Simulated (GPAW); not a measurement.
# ZrCu2P2 (P-3m1): the P K absorption edge

Aim: the near-edge shape at the P K edge of ZrCu2P2 (P-3m1), and what the core hole does to it.

Calculated with GPAW 26.7.0; X-ray absorption from dipole matrix elements to empty bands, plane-wave PAW LDA.

### Step 1. Set-up

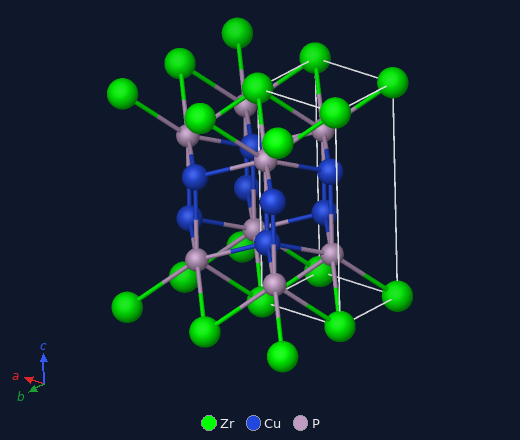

Start, viewed from a free direction; zirconium green, copper blue, phosphorus pink. 2×2×1 cells are drawn. Bonds to atoms that aren't drawn are left out. Some periodic images of atoms are drawn too.

### Step 2. The field without a hole

The ground state comes first: it tells whether the system has a gap, which decides how the excited electron is treated.

Contents of scf.py:

```python
import numpy as np
from ase import Atoms
from ase.parallel import parprint, paropen
from gpaw import GPAW, PW, FermiDirac, Mixer, MixerDif, setup_paths
from gpaw.test import gen
setup_paths.insert(0, '.')
gen('P', name='nch1s', xcname='LDA', corehole=(1, 0, 0), write_xml=True)
from gpaw.mpi import world
world.barrier()

atoms = Atoms('ZrCu2P2',
    cell=[[3.79715394, 0, 0],
     [-1.89857697, 3.28843177, 0],
     [0, 0, 6.15259226]],
    scaled_positions=[[0, 0, 0],
     [0.33333333, 0.66666667, 0.63888812],
     [0.66666667, 0.33333333, 0.36111188],
     [0.33333333, 0.66666667, 0.25217355],
     [0.66666667, 0.33333333, 0.74782645]],
    pbc=True)
atoms.calc = calc = GPAW(legacy_gpaw=True, mode=PW(430), xc='LDA', setups={3: 'nch1s'},
    kpts={'size': (8, 8, 4), 'gamma': True}, occupations=FermiDirac(0.05),
    charge=0, mixer=Mixer(0.1, 5, 50), maxiter=150,
    convergence={'density': 0.0001}, txt='scf.txt')
energy = atoms.get_potential_energy() + calc.get_reference_energy()
ef = calc.get_fermi_level()
out = dict(energy=energy, fermi=ef, forces=atoms.get_forces().tolist())
parprint(f'all-electron energy {energy:.4f} eV, Fermi level {ef:.4f} eV')
ev = np.array([[calc.get_eigenvalues(k, s) for k in range(len(calc.get_ibz_k_points()))] for s in range(calc.get_number_of_spins())])
out['homo'], out['lumo'], out['counts'] = ev[ev < ef].max(), ev[ev > ef].min(), sorted(set((ev < ef).sum((0, 2)).tolist()))
out['filled'] = (ev[:, 0] < ef).sum(1).tolist()
import json
with paropen('out.json', 'w') as f:
    json.dump(out, f)
```

Launch:

```bash
OMP_NUM_THREADS=1 mpirun -n 4 gpaw python scf.py
```

Numbers of over 12 decimals in the logs are rounded to 6 here.

Log:

```text
Input parameters:
  convergence: {density: 0.0001}
  kpts: {gamma: True,
         size: (8, 8, 4)}
  maxiter: 150
  mixer: {backend: pulay,
          beta: 0.1,
          method: separate,
          nmaxold: 5,
          weight: 50}
  mode: {ecut: 430.0,
         name: pw}
  occupations: {fixmagmom: False,
                name: fermi-dirac,
                width: 0.05}
  setups: {3: nch1s}

Initialize ...

[... PAW data sets ...]

Reference energy: -206233.968408  # eV

Spin-paired calculation

[... convergence settings ...]
Symmetries present (total): 2
  [... symmetry matrices ...]

256 k-points: 8 x 8 x 4 Monkhorst-Pack grid + [1/16,1/16,1/8]
78 k-points in the irreducible part of the Brillouin zone
       k-points in crystal coordinates                weights
   0:     0.00000000    0.00000000    0.00000000          1/256
   1:     0.00000000    0.00000000    0.25000000          2/256
   2:     0.00000000    0.00000000    0.50000000          1/256
   3:     0.00000000    0.12500000   -0.25000000          2/256
   4:     0.00000000    0.12500000    0.00000000          2/256
   5:     0.00000000    0.12500000    0.25000000          2/256
   6:     0.00000000    0.12500000    0.50000000          2/256
   7:     0.00000000    0.25000000   -0.25000000          2/256
   8:     0.00000000    0.25000000    0.00000000          2/256
   9:     0.00000000    0.25000000    0.25000000          2/256
          ...
  77:     0.50000000    0.50000000    0.50000000          2/256

Wave functions: Plane wave expansion
  Cutoff energy: 430.000 eV
  Number of coefficients (min, max): 1538, 1578
  Pulay-stress correction: 0.000000 eV/Ang^3 (de/decut=0.000000)
  Using FFTW library
  Wavefunction extrapolation:
    Improved wavefunction reuse through dual PAW basis

Occupation numbers: Fermi-Dirac:
  width: 0.0500  # eV

Eigensolver
   Davidson(niter=2)

Densities:
  Coarse grid: 20*20*30 grid
  Fine grid: 40*40*60 grid
  Total Charge: 0.000000

Density mixing:
  Method: separate
  Backend: pulay
  Linear mixing parameter: 0.1
  old densities: 5
  Width of damping distribution: 1.1
  Damping of long wavelength oscillations: 50

[... Hamiltonian set-up ...]
Number of atoms: 5
Number of atomic orbitals: 39
Number of bands in calculation: 31
Number of valence electrons: 44
Bands to converge: occupied

... initialized

Initializing position-dependent things.

Density initialized from atomic densities
Creating initial wave functions:
  31 bands from LCAO basis set

        Cu  P

        P   Cu

       Zr

Atomic positions and initial magnetic moments

Positions:
   0 Zr     0.000000    0.000000    0.000000    ( 0.0000,  0.0000,  0.0000)
   1 Cu    -0.000000    2.192288    3.930818    ( 0.0000,  0.0000,  0.0000)
   2 Cu     1.898577    1.096144    2.221774    ( 0.0000,  0.0000,  0.0000)
   3 P     -0.000000    2.192288    1.551521    ( 0.0000,  0.0000,  0.0000)
   4 P      1.898577    1.096144    4.601071    ( 0.0000,  0.0000,  0.0000)

Unit cell:
           periodic     x           y           z      points  spacing
  1. axis:    yes    3.797154    0.000000    0.000000    20     0.1644
  2. axis:    yes   -1.898577    3.288432    0.000000    20     0.1644
  3. axis:    yes    0.000000    0.000000    6.152592    30     0.2051

  Lengths:   3.797154   3.797154   6.152592
  Angles:   90.000000  90.000000 120.000000

Effective grid spacing dv^(1/3) = 0.1857

iter:   1   -37.743644
iter:   2   -33.848846   -0.55  -1.16
iter:   3   -33.332704   -1.47  -1.30
iter:   4   -33.091506   -1.57  -1.43
iter:   5   -33.041436   -1.81  -1.61
iter:   6   -33.029999   -2.88  -1.97
iter:   7   -33.031261c  -2.63  -2.28
iter:   8   -33.019012c  -3.29  -2.60
iter:   9   -33.018870c  -4.39  -3.03
iter:  10   -33.018843c  -5.32  -3.18
iter:  11   -33.018840c  -5.76  -3.30
iter:  12   -33.018844c  -5.02  -3.37
iter:  13   -33.018807c  -5.55  -3.57
iter:  14   -33.018804c  -5.95  -3.57
iter:  15   -33.018800c  -6.94  -3.74
iter:  16   -33.018794c  -5.85  -3.93
iter:  17   -33.018793c  -7.21  -4.46c
iter:  18   -33.018793c  -8.38c -4.69c

Converged after 18 iterations.

Dipole moment: (0.000000, -0.000000, 0.000000) |e|*Ang

Energy contributions relative to reference atoms: (reference = -206233.968408)

Kinetic:         -7.480706
Potential:       +2.397739
External:        +0.000000
XC:             -28.375052
Entropy (-ST):   -0.008936
Local:           +0.443694
SIC:             +0.000000
--------------------------
Free energy:    -33.023261
Extrapolated:   -33.018793

Showing only first 2 kpts
 Kpt  Band  Eigenvalues  Occupancy
  0    20      9.20888    0.03020
  0    21      9.20889    0.03019
  0    22      9.29634    0.00532
  0    23      9.70715    0.00000

  1    20      9.10750    0.20857
  1    21      9.10751    0.20854
  1    22      9.46351    0.00019
  1    23      9.46352    0.00019

Fermi level: 8.99998

No gap
No difference between direct/indirect transitions

Forces in eV/Ang:
  0 Zr    0.00000    0.00000    0.00000
  1 Cu    0.00000   -0.00000    0.09217
  2 Cu    0.00000    0.00000   -0.09217
  3 P     0.00000   -0.00000    0.02450
  4 P     0.00000    0.00000   -0.02450
Scalar-relativistic atomic LDA calculation for P (Phosphorus, Z=15)
Core hole in 1s state (1s occupation: 2.0)
450 radial gridpoints.
|------------------------------------------------|
|------------------------------------------------|
[... the atom generator's iteration count ...]

Energy contributions:
-------------------------
Kinetic:     +341.479749
XC:           -21.839194
Potential:   -660.402537
-------------------------
Total:       -340.761981

state      eigenvalue         ekin         rmax
-----------------------------------------------
1s^2.0 :   -76.281580   106.327718        0.068
2s^2.0 :    -6.362337    15.621703        0.420
2p^6.0 :    -4.575935    14.804944        0.354
3s^2.0 :    -0.515028     2.181743        1.565
3p^3.0 :    -0.205646     1.462587        1.827
-----------------------------------------------
(units: Bohr and Hartree)

Generating PAW setup
Kinetic energy of the core from tauc = 333.550059
Cutoffs:
rc(s)=1.800
rc(p)=1.800
rc(d)=1.800
rc(vbar)=1.620
rc(comp)=1.800
rc(nct)=1.800

Kinetic energy of the core states: 332.728503
Charge: 0.0
Core electrons: 10.0
Valence electrons: 5.0
Pseudo-core charge: 0.181656
Shape function alpha=3.086
Pseudo-electron charge 5.454854
state    eigenvalue         norm
--------------------------------
3s(2) :    -0.515028     1.126397
*s    :     0.484972
3p(3) :    -0.205646     1.006802
*p    :     0.794354
*d    :     0.000000
--------------------------------

Diagonalizing with gridspacing h=0.050

state   all-electron     PAW
-------------------------------
3s:      -0.515028    -0.515337
3p:      -0.205646    -0.205904
*d:                    0.038554
*f:                    0.072541
-------------------------------
all-electron energy -206266.9872 eV, Fermi level 9.0000 eV
```

Elapsed: 19 s, on 4 MPI ranks of Arm Neoverse V2, shared host; peak memory 0.22 GiB.

The mesh shows no gap, so the system is treated as a metal and the core electron is put at the Fermi level (neutral cell).

### Step 3. Spectrum without a core hole, P atom 4

This cheap baseline ignores the attraction of the hole: it shows the absorber's empty states as they are in the ground state. The data set with a hole of occupation 0 only carries the core orbital.

The absorber has 3 Cu at 2.29 Å, 1 Cu at 2.38 Å and 3 Zr at 2.69 Å (7-fold, site symmetry 3m).

Contents of xas.py:

```python
import numpy as np
from ase import Atoms
from ase.parallel import parprint, paropen
from gpaw import GPAW, PW, FermiDirac, Mixer, MixerDif, setup_paths
from gpaw.test import gen
setup_paths.insert(0, '.')
gen('P', name='nch1s', xcname='LDA', corehole=(1, 0, 0), write_xml=True)
from gpaw.mpi import world
world.barrier()

atoms = Atoms('ZrCu2P2',
    cell=[[3.79715394, 0, 0],
     [-1.89857697, 3.28843177, 0],
     [0, 0, 6.15259226]],
    scaled_positions=[[0, 0, 0],
     [0.33333333, 0.66666667, 0.63888812],
     [0.66666667, 0.33333333, 0.36111188],
     [0.33333333, 0.66666667, 0.25217355],
     [0.66666667, 0.33333333, 0.74782645]],
    pbc=True)
atoms.calc = calc = GPAW(legacy_gpaw=True, mode=PW(430), xc='LDA', setups={3: 'nch1s'},
    kpts={'size': (10, 10, 6), 'gamma': True}, occupations=FermiDirac(0.1),
    charge=0, mixer=Mixer(0.1, 5, 50), maxiter=150,
    convergence={'density': 0.0001}, txt='scf.txt')
energy = atoms.get_potential_energy() + calc.get_reference_energy()
ef = calc.get_fermi_level()
out = dict(energy=energy, fermi=ef, forces=atoms.get_forces().tolist())
parprint(f'all-electron energy {energy:.4f} eV, Fermi level {ef:.4f} eV')
ev = np.array([[calc.get_eigenvalues(k, s) for k in range(len(calc.get_ibz_k_points()))] for s in range(calc.get_number_of_spins())])
out['homo'], out['lumo'], out['counts'] = ev[ev < ef].max(), ev[ev > ef].min(), sorted(set((ev < ef).sum((0, 2)).tolist()))
out['filled'] = (ev[:, 0] < ef).sum(1).tolist()

from ase.units import Ha
from gpaw.xas import dipole_matrix_elements
nb = int(calc.get_number_of_electrons() / 2) + 54
top, nb = nb, nb + 8 + nb // 12
nscf = calc.fixed_density(kpts={'size': (9, 9, 5), 'gamma': True}, nbands=nb,
    convergence={'bands': top, 'eigenstates': 1e-5}, maxiter=60, txt='nscf.txt')
cell = atoms.cell.array
ops = [cell.T @ U.T @ np.linalg.inv(cell.T) for U in nscf.wfs.kd.symmetry.op_scc]
E = np.arange(-25, 34, 0.1)
fwhm = np.interp(E, [4, 25], [0.9, 3.5])
Y, X, zero, highest = 0, 0, 1e9, 1e9
for spin in range(nscf.get_number_of_spins()):
    wfs = nscf.wfs
    A = dipole_matrix_elements(wfs.setups[3])
    eps = np.zeros((wfs.kd.nibzkpts, nb))
    d = np.zeros((3, A.shape[1], wfs.kd.nibzkpts, nb), complex)
    for kpt in wfs.kpt_u:
        if kpt.s == spin and 3 in kpt.P_ani:
            eps[kpt.k] = kpt.eps_n * Ha
            d[:, :, kpt.k] = (kpt.weight * wfs.nspins / 2) ** 0.5 * np.inner(A, kpt.P_ani[3])
    world.sum(eps)
    world.sum(d)
    T = np.einsum('amkn,bmkn->abkn', d, d.conj()).real
    T = sum(np.einsum('ai,ijkn,bj->abkn', R, T, R) for R in ops) / len(ops)
    empty = eps > ef
    zero, highest = min(zero, eps[empty].min()), min(highest, eps[:, top - 1].min())
    lines = [(eps, T, empty)] if spin == 0 else lines + [(eps, T, empty)]
for eps, T, empty in lines:
    f = np.einsum('aakn->akn', T).reshape(3, -1)
    x = eps.ravel() - zero
    w = np.interp(x, E, fwhm) / 2.35482
    g = np.exp(-0.5 * ((E[:, None] - x) / w) ** 2) / (w * (2 * np.pi) ** 0.5)
    Y = Y + (f * empty.ravel()) @ g.T
    X = X + (f * ~empty.ravel()) @ g.T
out.update(E=E.round(2).tolist(), xas=Y.tolist(), xes=X.tolist(), zero=zero, valid=highest - zero, nk=len(eps), nb=nb)
for i in range(0, len(E), 10):
    parprint(f'{E[i]:7.2f}', *(f'{v:10.3e}' for v in Y[:, i]))
import json
with paropen('out.json', 'w') as f:
    json.dump(out, f)
```

Launch:

```bash
OMP_NUM_THREADS=1 mpirun -n 4 gpaw python xas.py
```

Log:

```text
Input parameters:
  convergence: {density: 0.0001}
  kpts: {gamma: True,
         size: (10, 10, 6)}
  maxiter: 150
  mixer: {backend: pulay,
          beta: 0.1,
          method: separate,
          nmaxold: 5,
          weight: 50}
  mode: {ecut: 430.0,
         name: pw}
  occupations: {fixmagmom: False,
                name: fermi-dirac,
                width: 0.1}
  setups: {3: nch1s}

Initialize ...

[...]
*p    :     0.794354
*d    :     0.000000
--------------------------------

Diagonalizing with gridspacing h=0.050

state   all-electron     PAW
-------------------------------
3s:      -0.515028    -0.515337
3p:      -0.205646    -0.205904
*d:                    0.038554
*f:                    0.072541
-------------------------------
all-electron energy -206266.9934 eV, Fermi level 8.9045 eV
[...]
32.00  4.417e-06  4.417e-06  4.408e-06
  33.00  3.949e-06  3.949e-06  4.396e-06
[key lines of the parts left out:]
Converged after 16 iterations.
Dipole moment: (0.000000, -0.000000, 0.000000) |e|*Ang
Free energy:    -33.037924
Fermi level: 8.90451
```

It took 77 s on 4 MPI ranks; peak memory 0.44 GiB; 5.1 min of CPU time.

The P K spectrum, P atom 4, no core hole (energy from the lowest empty level; intensity scaled to a mean of 1 over the first 20 eV; polarised curves are means over the symmetry-equivalent atoms):

```tsv
E (eV)	isotropic	ε ⊥ c	ε ∥ c
-2.0	0.00	0.00	0.00
-0.5	0.05	0.04	0.07
1.0	0.80	0.77	0.84
2.5	0.94	0.86	1.10
4.0	0.67	0.65	0.72
5.5	1.01	0.98	1.07
7.0	1.40	1.37	1.45
8.5	1.45	1.47	1.43
10.0	1.23	1.29	1.10
11.5	1.06	1.12	0.94
13.0	1.02	0.97	1.10
14.5	0.98	0.96	1.03
16.0	0.93	0.92	0.96
17.5	0.90	0.93	0.83
19.0	0.81	0.82	0.80
20.5	0.71	0.70	0.72
22.0	0.66	0.67	0.63
23.5	0.63	0.64	0.61
25.0	0.60	0.59	0.61
26.5	0.65	0.64	0.66
28.0	0.86	0.89	0.80
29.5	1.06	1.12	0.93
31.0	1.05	1.09	0.98
```

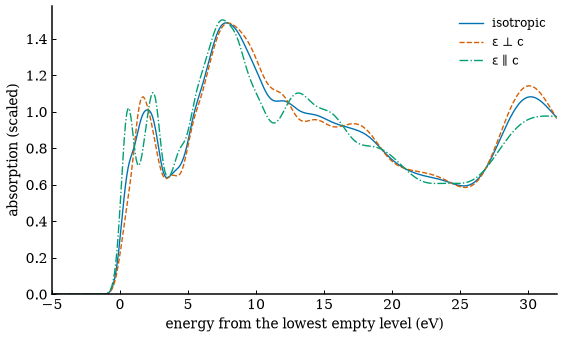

The P K edge, P atom 4, no core hole: main maxima at 2.0 and 7.8 eV.

Main maxima below 24 eV (height): 2.0 eV (1.01) and 7.8 eV (1.49). A K edge sees empty p states on the absorber.

The same matrix elements for filled bands give the P K emission of P atom 4 (ground-state approximation; energy from the lowest empty level, largest value 1):

```tsv
E (eV)	emission
-24.0	0.00
-22.5	0.00
-21.0	0.00
-19.5	0.00
-18.0	0.00
-16.5	0.00
-15.0	0.00
-13.5	0.00
-12.0	0.01
-10.5	0.00
-9.0	0.00
-7.5	0.02
-6.0	0.52
-4.5	0.84
-3.0	0.24
-1.5	0.46
0.0	0.06
1.5	0.00
3.0	0.00
```

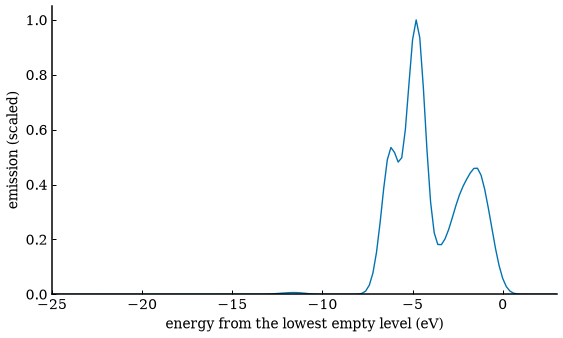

X-ray emission from the filled bands.

Emission maxima: -4.8 eV (1.00) and -1.4 eV (0.46).

### Step 4. Reference energy of the supercell

The photon energy needs a difference of total energies, so the cell and mesh of the coming hole run are first run without a hole.

Edit scf.py of step 2 so:

```diff
@@ -10,14 +10,24 @@
 
-atoms = Atoms('ZrCu2P2',
-    cell=[[3.79715394, 0, 0],
-     [-1.89857697, 3.28843177, 0],
-     [0, 0, 6.15259226]],
+atoms = Atoms('Zr3Cu6P6',
+    cell=[[5.69573091, 3.28843177, 0],
+     [0, -6.57686354, 0],
+     [1.89857697, 3.28843177, -6.15259226]],
     scaled_positions=[[0, 0, 0],
-     [0.33333333, 0.66666667, 0.63888812],
-     [0.66666667, 0.33333333, 0.36111188],
-     [0.33333333, 0.66666667, 0.25217355],
-     [0.66666667, 0.33333333, 0.74782645]],
+     [0.33333333, 0.66666667, 0],
+     [0.66666667, 0.33333333, 0],
+     [0.21296271, 0.45370396, 0.36111188],
+     [0.54629604, 0.12037063, 0.36111188],
+     [0.87962937, 0.78703729, 0.36111188],
+     [0.45370396, 0.87962937, 0.63888812],
+     [0.78703729, 0.54629604, 0.63888812],
+     [0.12037063, 0.21296271, 0.63888812],
+     [0.08405785, 0.58260882, 0.74782645],
+     [0.41739118, 0.24927548, 0.74782645],
+     [0.75072452, 0.91594215, 0.74782645],
+     [0.58260882, 0.75072452, 0.25217355],
+     [0.91594215, 0.41739118, 0.25217355],
+     [0.24927548, 0.08405785, 0.25217355]],
     pbc=True)
-atoms.calc = calc = GPAW(legacy_gpaw=True, mode=PW(430), xc='LDA', setups={3: 'nch1s'},
-    kpts={'size': (8, 8, 4), 'gamma': True}, occupations=FermiDirac(0.05),
+atoms.calc = calc = GPAW(legacy_gpaw=True, mode=PW(430), xc='LDA', setups={9: 'nch1s'},
+    kpts={'size': (5, 5, 5), 'gamma': True}, occupations=FermiDirac(0.1),
     charge=0, mixer=Mixer(0.1, 5, 50), maxiter=150,
```

Launch:

```bash
OMP_NUM_THREADS=1 mpirun -n 4 gpaw python scf.py
```

Log:

```text
Input parameters:
  convergence: {density: 0.0001}
  kpts: {gamma: True,
         size: (5, 5, 5)}
  maxiter: 150
  mixer: {backend: pulay,
          beta: 0.1,
          method: separate,
          nmaxold: 5,
          weight: 50}
  mode: {ecut: 430.0,
         name: pw}
  occupations: {fixmagmom: False,
                name: fermi-dirac,
                width: 0.1}
  setups: {9: nch1s}

Initialize ...

[...]
3s(2) :    -0.515028     1.126397
*s    :     0.484972
3p(3) :    -0.205646     1.006802
*p    :     0.794354
*d    :     0.000000
--------------------------------

Diagonalizing with gridspacing h=0.050

state   all-electron     PAW
-------------------------------
3s:      -0.515028    -0.515337
3p:      -0.205646    -0.205904
*d:                    0.038554
*f:                    0.072541
-------------------------------
all-electron energy -618800.9980 eV, Fermi level 8.8793 eV
[key lines of the parts left out:]
Converged after 19 iterations.
Dipole moment: (0.000000, 0.000000, 0.000000) |e|*Ang
Free energy:    -99.124617
Fermi level: 8.87931
```

Elapsed: 3 min, on 4 MPI ranks; peak memory 0.46 GiB; 12 min of CPU time.

Reference energy: -618800.998 eV with the cores included.

[end of part 1 of 2]

[Banner, clock and machine lines of the logs are left out without a mark of their own.]

[Logs are printed without paths, hosts, clocks, repeated set-up lines and the standing remarks that a program may print on its own settings, such as how far it seeks lower states.]

[Hosts, paths, dates, database ids (printed as entryN), source tags and the programs' standing remarks are cut or masked in the printed files.]

[Lists of maxima count a maximum above −3 eV only where it reaches 4 % of the highest in the window and stands out from its surroundings by 2 % of it (1.5 % where it reaches 55 %); shoulders and weaker maxima are passed over, and of the rest the first, up to two pre-edge ones and the few strongest are named.]
